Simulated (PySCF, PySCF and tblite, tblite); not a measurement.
**C₇H₁₃NO: a path driven as rotation about a bond, and NMR exchange**

How fast is rotation about a bond in C₇H₁₃NO (`C=CC(=O)N(C)C(C)C`), and when do the exchanging lines merge?

Programs: PySCF 2.14.0 with density-fitted response routines of our own, and tblite 0.8.0. All values are computed, except where a source is named. Atoms count from 0 throughout.

## (1) The molecule as given

22 atoms, charge 0, multiplicity 1; geometry from: force field or distance geometry start.

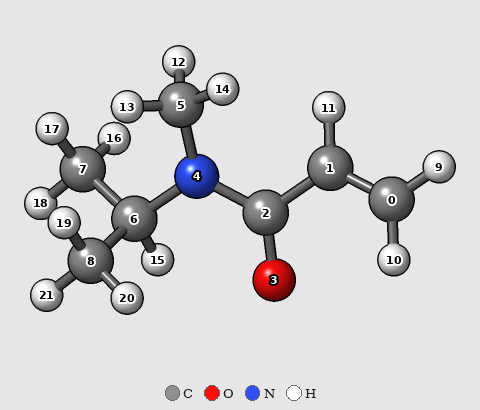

The starting geometry (carbon grey, oxygen red, nitrogen blue, hydrogen white), atoms numbered.

## (2) GFN2-xTB relaxation, start minimum

What the job is given:

```
{"job": {"xc": "GFN2-xTB", "basis": "xTB", "kind": "relax"}, "charge": 0, "multiplicity": 1}
C      3.347500     0.065800    -1.275000
C      2.465200    -0.064200    -0.273800
C      1.108300     0.500500    -0.361600
O      0.878700     1.441100    -1.147700
N      0.128000    -0.038100     0.482100
C      0.259700    -1.322200     1.152900
C     -1.179800     0.645500     0.521200
C     -1.807900     0.627100     1.922200
C     -2.133500     0.064200    -0.519800
H      4.344600    -0.319400    -1.193500
H      3.058400     0.575900    -2.195200
H      2.764500    -0.551700     0.659400
H      0.443100    -1.134100     2.227400
H     -0.651000    -1.901800     1.035100
H      1.076000    -1.913800     0.748400
H     -1.022700     1.699000     0.282700
H     -1.119200     1.026400     2.667900
H     -2.095400    -0.395300     2.227500
H     -2.721600     1.239400     1.942500
H     -2.364600    -0.982200    -0.314000
H     -1.706300     0.130300    -1.520000
H     -3.082400     0.626800    -0.529600
```

Command:

```sh
OMP_NUM_THREADS=1 python ens_run.py task.json out
```

This one command runs the whole study; its stages follow in the order run.

The log of the run:

```text
step      E/eV     max force
  0    -777.81966    2.026
  1    -777.89127    1.602
  2    -777.91762    0.457
  3    -777.93158    0.381
  4    -777.94644    0.368
  5    -777.95249    0.234
  6    -777.95843    0.191
  7    -777.96205    0.137
  8    -777.96433    0.105
  9    -777.96564    0.080
 10    -777.96694    0.095
 11    -777.96820    0.099
 12    -777.96934    0.081
 13    -777.97021    0.072
 14    -777.97094    0.069
 15    -777.97165    0.067
 16    -777.97230    0.060
 17    -777.97284    0.047
 18    -777.97337    0.061
 19    -777.97407    0.080
 20    -777.97499    0.089
 21    -777.97599    0.075
 22    -777.97688    0.071
 23    -777.97770    0.071
 24    -777.97858    0.077
 25    -777.97951    0.077
 26    -777.98030    0.073
 27    -777.98094    0.054
 28    -777.98155    0.055
 29    -777.98218    0.070
 30    -777.98285    0.081
 31    -777.98357    0.064
 32    -777.98442    0.070
 33    -777.98542    0.082
 34    -777.98640    0.074
 35    -777.98717    0.060
 36    -777.98785    0.051
 37    -777.98861    0.074
 38    -777.98954    0.097
 39    -777.99060    0.082
 40    -777.99156    0.054
 41    -777.99230    0.050
 42    -777.99290    0.058
 43    -777.99342    0.058
 44    -777.99384    0.046
 45    -777.99413    0.045
 46    -777.99436    0.052
 47    -777.99460    0.041
 48    -777.99497    0.032
 49    -777.99512    0.029
 50    -777.99530    0.023
 51    -777.99543    0.026
 52    -777.99559    0.028
 53    -777.99575    0.030
 54    -777.99590    0.025
 55    -777.99605    0.029
 56    -777.99624    0.031
 57    -777.99643    0.038
 58    -777.99657    0.026
 59    -777.99667    0.025
 60    -777.99676    0.023
 61    -777.99687    0.033
 62    -777.99699    0.034
 63    -777.99711    0.025
 64    -777.99723    0.029
 65    -777.99740    0.037
 66    -777.99765    0.051
 67    -777.99794    0.052
 68    -777.99821    0.044
 69    -777.99839    0.038
 70    -777.99854    0.032
 71    -777.99866    0.025
 72    -777.99875    0.023
 73    -777.99882    0.018
 74    -777.99887    0.018
 75    -777.99891    0.015
 76    -777.99894    0.013
 77    -777.99897    0.013
 78    -777.99900    0.014
 79    -777.99904    0.017
 80    -777.99909    0.017
 81    -777.99915    0.017
 82    -777.99919    0.015
 83    -777.99922    0.012
 84    -777.99925    0.014
 85    -777.99929    0.017
 86    -777.99934    0.022
 87    -777.99940    0.023
 88    -777.99946    0.020
 89    -777.99952    0.017
 90    -777.99957    0.018
 91    -777.99963    0.025
 92    -777.99970    0.026
 93    -777.99976    0.018
 94    -777.99982    0.017
 95    -777.99987    0.014
 96    -777.99991    0.018
 97    -777.99997    0.020
 98    -778.00003    0.020
 99    -778.00008    0.018
100    -778.00014    0.019
101    -778.00019    0.018
102    -778.00026    0.022
103    -778.00037    0.027
104    -778.00048    0.032
105    -778.00058    0.023
106    -778.00065    0.024
107    -778.00074    0.024
108    -778.00084    0.033
109    -778.00095    0.035
110    -778.00104    0.023
111    -778.00111    0.018
112    -778.00116    0.017
113    -778.00121    0.017
114    -778.00124    0.011
115    -778.00126    0.008
116    -778.00128    0.009
117    -778.00130    0.011
118    -778.00132    0.009
119    -778.00133    0.009
120    -778.00134    0.009
121    -778.00136    0.009
122    -778.00137    0.010
123    -778.00138    0.007
124    -778.00140    0.008
125    -778.00141    0.008
126    -778.00143    0.012
127    -778.00145    0.010
128    -778.00146    0.006
129    -778.00147    0.006
130    -778.00148    0.007
131    -778.00149    0.007
132    -778.00150    0.008
133    -778.00151    0.008
134    -778.00153    0.009
135    -778.00155    0.011
136    -778.00157    0.011
137    -778.00160    0.010
138    -778.00163    0.011
139    -778.00166    0.012
140    -778.00169    0.016
141    -778.00173    0.015
142    -778.00176    0.010
143    -778.00177    0.007
144    -778.00178    0.007
145    -778.00179    0.009
146    -778.00180    0.006
147    -778.00181    0.006
148    -778.00182    0.007
149    -778.00183    0.005
150    -778.00184    0.006
151    -778.00184    0.005
152    -778.00185    0.007
153    -778.00185    0.006
154    -778.00186    0.006
155    -778.00187    0.006
156    -778.00188    0.007
157    -778.00189    0.011
158    -778.00191    0.010
159    -778.00192    0.008
160    -778.00194    0.007
161    -778.00195    0.008
162    -778.00196    0.008
163    -778.00197    0.006
164    -778.00197    0.004
165    -778.00198    0.005
166    -778.00198    0.006
167    -778.00199    0.005
168    -778.00199    0.005
169    -778.00200    0.006
170    -778.00200    0.005
171    -778.00201    0.005
172    -778.00202    0.005
173    -778.00202    0.005
174    -778.00203    0.006
175    -778.00204    0.007
176    -778.00205    0.006
177    -778.00206    0.007
178    -778.00206    0.007
179    -778.00207    0.006
180    -778.00207    0.005
181    -778.00208    0.004
182    -778.00208    0.003
183    -778.00208    0.004
184    -778.00208    0.003
185    -778.00209    0.002
```

Relaxing gained 0.182 eV and moved the atoms by 0.27 Å on average (rms).

## (3) Relaxed scan, rotation

What the job is given:

```
{"job": {"xc": "GFN2-xTB", "basis": "xTB", "coordinate": [["t", [1, 2, 4, 5], 0.25], ["t", [1, 2, 4, 6], 0.25], ["t", [3, 2, 4, 5], 0.25], ["t", [3, 2, 4, 6], 0.25]], "kind": "drive"}, "charge": 0, "multiplicity": 1}
C      3.351272     0.124236    -1.111010
C      2.452733    -0.057219    -0.156619
C      1.121152     0.604284    -0.229427
O      0.974638     1.676783    -0.792596
N      0.092083    -0.043264     0.376414
C      0.229732    -1.360827     0.950963
C     -1.208443     0.612239     0.429108
C     -1.698110     0.749863     1.869420
C     -2.235420    -0.099542    -0.451189
H      4.335449    -0.311463    -1.069419
H      3.114111     0.724765    -1.973640
H      2.676538    -0.642972     0.722666
H      0.709898    -1.325428     1.934491
H     -0.756118    -1.803254     1.070121
H      0.812236    -2.008801     0.294985
H     -1.031630     1.611198     0.015650
H     -0.936634     1.226168     2.482289
H     -1.941149    -0.218089     2.302213
H     -2.592504     1.366625     1.891178
H     -2.485096    -1.084546    -0.061611
H     -1.847333    -0.210385    -1.460623
H     -3.147815     0.489014    -0.494135
```

The log of the run:

```text
point  coordinate     E/eV
  0     99.200     -777.96227
  1    113.900     -777.87459
  2    128.500     -777.76327
  3    143.300     -777.59528
  4    158.500     -777.40756
  5    174.600     -777.29945
  6    190.800     -777.33094
  7    206.500     -777.47798
  8    221.600     -777.66511
  9    236.200     -777.82681
 10    250.500     -777.92356
 11    264.900     -777.96535
```

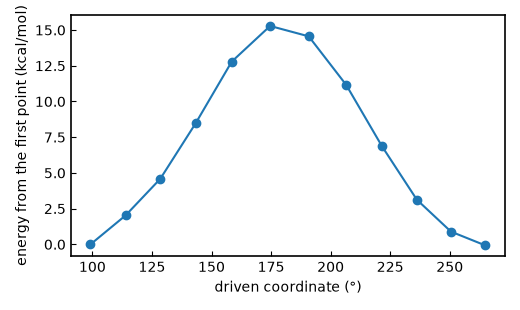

Energy along the scan.

## (4) Nudged elastic band, leg 1

The job, as its differences from that of step 3:

```diff
@@ -1,2 +1,2 @@
-{"job": {"xc": "GFN2-xTB", "basis": "xTB", "coordinate": [["t", [1, 2, 4, 5], 0.25], ["t", [1, 2, 4, 6], 0.25], ["t", [3, 2, 4, 5], 0.25], ["t", [3, 2, 4, 6], 0.25]], "kind": "drive"}, "charge": 0, "multiplicity": 1}
+{"job": {"xc": "GFN2-xTB", "basis": "xTB", "kind": "neb"}, "charge": 0, "multiplicity": 1}
 C      3.351272     0.124236    -1.111010
```

The log of the run:

```text
image   E - E0 / eV
  0       0.0000
  1       0.0452
  2       0.1234
  3       0.4618
  4       0.7040
  5       0.2261
  6       0.0335
```

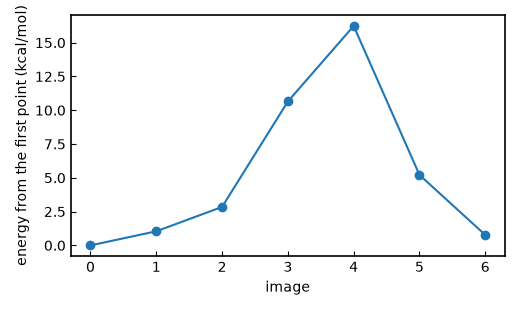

Energy along the band.

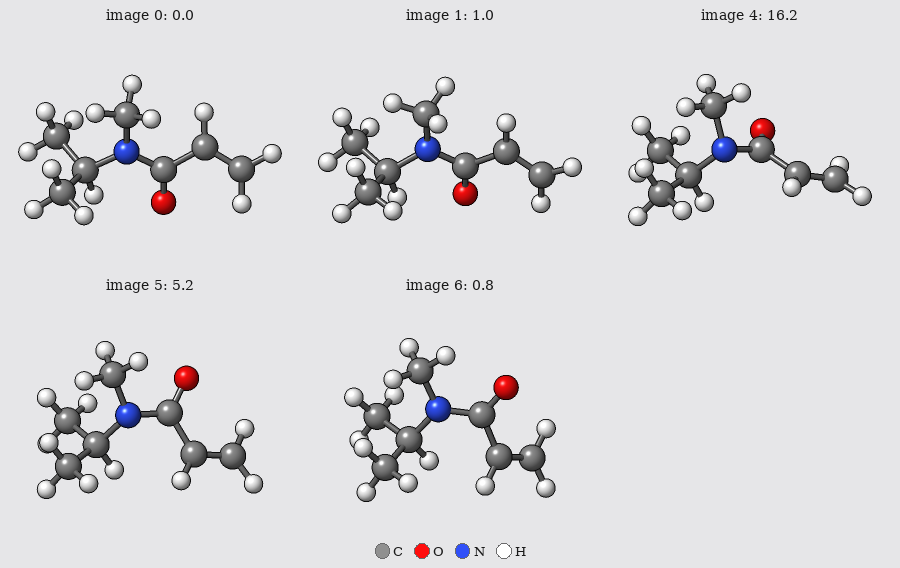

Images along the band, with energies in kcal/mol.

## (5) Saddle search, leg 1

What the job is given:

```
{"job": {"xc": "GFN2-xTB", "basis": "xTB", "kind": "saddle"}, "charge": 0, "multiplicity": 1}
C      3.281562     0.689110    -1.362311
C      2.135440     0.057207    -1.143360
C      1.313154     0.313627     0.056311
O      1.615444     1.073418     0.942745
N      0.120044    -0.483890     0.054805
C      0.085996    -1.384951     1.194618
C     -1.074939     0.344729    -0.150908
C     -1.612268     1.001566     1.123146
C     -2.151882    -0.488145    -0.844549
H      3.903693     0.477591    -2.215906
H      3.626012     1.445225    -0.674972
H      1.755635    -0.706643    -1.805083
H      0.944300    -2.053307     1.113098
H      0.134113    -0.873568     2.162838
H     -0.821079    -1.982111     1.143408
H     -0.762878     1.138644    -0.842860
H     -0.812514     1.526987     1.640403
H     -2.037332     0.257025     1.792272
H     -2.389250     1.717846     0.867933
H     -2.525908    -1.267008    -0.185706
H     -1.743415    -0.954037    -1.736967
H     -2.983928     0.150683    -1.128956
```

The log of the run:

```text
step      E/eV     max force
  0    -777.29805   0.0515
  1    -777.29600   0.1837
  2    -777.29713   0.0512
  3    -777.29639   0.0711
  4    -777.29712   0.0328
  5    -777.29750   0.0340
  6    -777.29763   0.0037
lowest wavenumbers (cm-1): -129.4 57.7 71.9 157.4 183.8 187.4
```

Point group C1; 1 imaginary mode, 129i cm⁻¹, carried by O3, C1, C5, H11. It was not shown to link both ends.

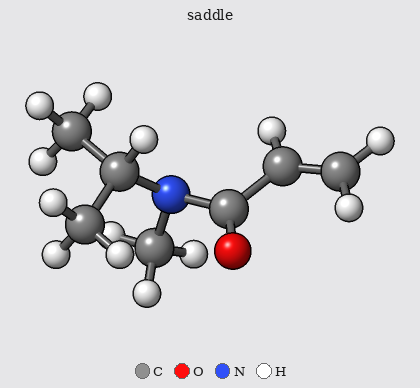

The saddle point.

## (6) Saddle search, leg 1

What the job is given:

```
{"job": {"xc": "GFN2-xTB", "basis": "xTB", "kind": "saddle"}, "charge": 0, "multiplicity": 1}
C      3.291633     0.689884    -1.365551
C      2.203122    -0.016423    -1.088233
C      1.293515     0.359403     0.011031
O      1.499457     1.254289     0.792766
N      0.114496    -0.457706     0.024844
C      0.126525    -1.355849     1.167014
C     -1.104367     0.344440    -0.150074
C     -1.630995     0.999225     1.128375
C     -2.173447    -0.527301    -0.807209
H      3.954057     0.437992    -2.175990
H      3.538044     1.557594    -0.774694
H      1.907434    -0.886456    -1.654497
H      0.969101    -2.040080     1.049768
H      0.233983    -0.832646     2.125951
H     -0.793355    -1.935542     1.173386
H     -0.828641     1.137765    -0.857230
H     -0.828677     1.533972     1.631527
H     -2.040871     0.250803     1.802763
H     -2.416654     1.707639     0.877893
H     -2.520165    -1.299128    -0.125340
H     -1.769280    -1.006230    -1.694483
H     -3.024916     0.084355    -1.092016
```

The log of the run:

```text
step      E/eV     max force
  0    -777.29945   0.0833
  1    -777.29734   0.0734
  2    -777.29638   0.2009
  3    -777.29713   0.0371
  4    -777.29737   0.0448
  5    -777.29757   0.0151
  6    -777.29763   0.0070
  7    -777.29763   0.0000
lowest wavenumbers (cm-1): -129.5 56.9 71.5 157.1 183.1 187.0
```

Point group C1; 1 imaginary mode, 130i cm⁻¹, carried by O3, C1, C5, H11. It was not shown to link both ends.

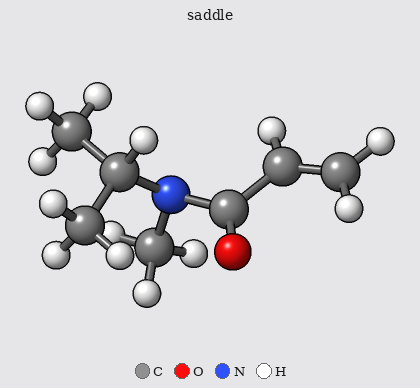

The saddle point.

## (7) Saddle search, other pyramid

What the job is given:

```
{"job": {"xc": "GFN2-xTB", "basis": "xTB", "kind": "saddle"}, "charge": 0, "multiplicity": 1}
C      3.327807     0.693286    -1.282073
C      2.176872     0.051356    -1.124050
C      1.291125     0.326143     0.024876
O      1.532359     1.133304     0.887564
N      0.104133    -0.481722    -0.006879
C     -0.728041    -0.118174    -1.142609
C      0.420561    -1.909669     0.128435
C      0.946699    -2.576970    -1.144260
C     -0.803374    -2.645616     0.672964
H      3.987587     0.507055    -2.112600
H      3.635996     1.435915    -0.563062
H      1.824494    -0.699063    -1.815280
H     -1.021379     0.925692    -1.022927
H     -0.217721    -0.227445    -2.107229
H     -1.625214    -0.731916    -1.135663
H      1.208403    -1.952208     0.892676
H      1.775873    -2.003835    -1.552570
H      0.163359    -2.651605    -1.895012
H      1.298348    -3.579182    -0.911859
H     -1.579597    -2.725816    -0.083546
H     -1.205667    -2.114821     1.531492
H     -0.520516    -3.649363     0.979145
```

The log of the run:

```text
step      E/eV     max force
  0    -776.51949   1.5207
  1    -776.71565   1.1145
  2    -776.86935   0.8452
  3    -776.98998   0.6597
  4    -777.04878   0.5195
  5    -777.09277   0.4826
  6    -777.11974   0.2071
  7    -777.12344   0.4182
  8    -777.12593   0.1199
  9    -777.12749   0.1364
 10    -777.12790   0.1474
 11    -777.12929   0.0469
 12    -777.13079   0.0418
 13    -777.13216   0.0645
 14    -777.13255   0.1323
 15    -777.13278   0.0429
 16    -777.13348   0.0192
 17    -777.13395   0.0592
 18    -777.13377   0.0041
lowest wavenumbers (cm-1): -130.5 31.6 60.7 169.2 176.0 196.2
```

Point group C1; 1 imaginary mode, 130i cm⁻¹, carried by O3, C1, C5. It was not shown to link both ends.

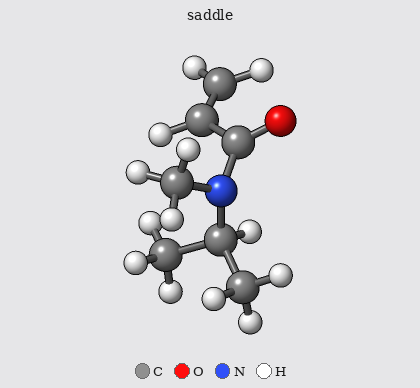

The saddle point.

## (8) Shieldings, start: BHandHLYP/pcSseg-1 in chloroform

What the job is given:

```
{"job": {"kind": "nmr", "xc": "BHandHLYP", "basis": "pcSseg-1", "solvent": "chloroform", "pop": false}, "charge": 0, "multiplicity": 1}
C      3.351272     0.124236    -1.111010
C      2.452733    -0.057219    -0.156619
C      1.121152     0.604284    -0.229427
O      0.974638     1.676783    -0.792596
N      0.092083    -0.043264     0.376414
C      0.229732    -1.360827     0.950963
C     -1.208443     0.612239     0.429108
C     -1.698110     0.749863     1.869420
C     -2.235420    -0.099542    -0.451189
H      4.335449    -0.311463    -1.069419
H      3.114111     0.724765    -1.973640
H      2.676538    -0.642972     0.722666
H      0.709898    -1.325428     1.934491
H     -0.756118    -1.803254     1.070121
H      0.812236    -2.008801     0.294985
H     -1.031630     1.611198     0.015650
H     -0.936634     1.226168     2.482289
H     -1.941149    -0.218089     2.302213
H     -2.592504     1.366625     1.891178
H     -2.485096    -1.084546    -0.061611
H     -1.847333    -0.210385    -1.460623
H     -3.147815     0.489014    -0.494135
```

The log of the run:

```text
coarse grid: 17816 points
cycle   1  E = -404.0462106662  dE =  1.491e+00  |g| = 8.343e-01  |ddm| = 3.998e+00
cycle   2  E = -403.9218118449  dE =  1.244e-01  |g| = 1.208e+00  |ddm| = 1.647e+00
cycle   3  E = -404.1882825822  dE = -2.665e-01  |g| = 1.028e-01  |ddm| = 1.066e+00
cycle   4  E = -404.1902213699  dE = -1.939e-03  |g| = 5.587e-02  |ddm| = 1.134e-01
cycle   5  E = -404.1908712914  dE = -6.499e-04  |g| = 9.541e-03  |ddm| = 4.216e-02
cycle   6  E = -404.1908934160  dE = -2.212e-05  |g| = 3.917e-03  |ddm| = 1.040e-02
cycle   7  E = -404.1908974419  dE = -4.026e-06  |g| = 1.015e-03  |ddm| = 4.265e-03
final grid: 170496 points
cycle   8  E = -404.2464157787  dE = -3.324e-05  |g| = 4.352e-03  |ddm| = 2.323e-02
cycle   9  E = -404.2464162697  dE = -4.911e-07  |g| = 4.405e-03  |ddm| = 6.934e-03
cycle  10  E = -404.2464204041  dE = -4.134e-06  |g| = 8.834e-04  |ddm| = 3.766e-03
cycle  11  E = -404.2464205473  dE = -1.432e-07  |g| = 2.190e-04  |ddm| = 7.200e-04
cycle  12  E = -404.2464205582  dE = -1.083e-08  |g| = 5.431e-05  |ddm| = 2.523e-04
cycle  13  E = -404.2464205590  dE = -8.583e-10  |g| = 1.912e-05  |ddm| = 7.758e-05
converged SCF energy = -404.2464205590

GIAO shielding tensors (ppm)
atom      isotropic    diamagn.    paramagn.     s11        s22        s33       span
  0 C       47.858     252.051    -204.193    -80.736     50.767    173.542    254.278
  1 C       47.084     258.929    -211.845    -79.948     65.797    155.403    235.351
  2 C        9.776     247.265    -237.489    -73.015     10.543     91.801    164.816
  3 O      -26.280     406.723    -433.003   -290.058   -139.212    350.429    640.488
  4 N      129.290     338.136    -208.846     -2.554    166.650    223.775    226.328
  5 C      157.164     247.069     -89.906    143.408    148.914    179.169     35.762
  6 C      142.354     242.245     -99.891    113.818    149.108    164.136     50.318
  7 C      165.041     247.031     -81.990    146.273    160.606    188.245     41.973
  8 C      165.724     247.929     -82.205    144.795    163.140    189.239     44.444
  9 H       25.683      27.170      -1.487     22.738     25.093     29.217      6.479
 10 H       25.240      31.118      -5.877     21.212     24.483     30.026      8.814
 11 H       25.206      32.300      -7.095     21.832     23.030     30.755      8.923
 12 H       28.915      31.632      -2.718     25.242     25.770     35.733     10.491
 13 H       28.987      32.769      -3.782     23.944     29.671     33.346      9.401
 14 H       28.962      32.373      -3.411     24.601     27.596     34.690     10.089
 15 H       26.804      33.961      -7.157     22.128     26.877     31.408      9.280
 16 H       30.852      31.032      -0.180     26.548     28.496     37.513     10.965
 17 H       30.668      31.085      -0.418     26.999     29.922     35.082      8.083
 18 H       30.724      29.380       1.343     26.341     28.004     37.826     11.485
 19 H       30.616      32.006      -1.390     26.790     29.989     35.069      8.278
 20 H       30.943      32.437      -1.494     26.320     28.992     37.518     11.198
 21 H       30.822      30.314       0.507     26.563     27.964     37.938     11.375
```

Wall time 66 s (1 thread of Arm Neoverse N1, shared host); peak memory 1.2 GiB.

Key values: HOMO -8.05 eV, LUMO 0.28 eV; dipole 4.64 D.

(Continued in part 2 of 2.)
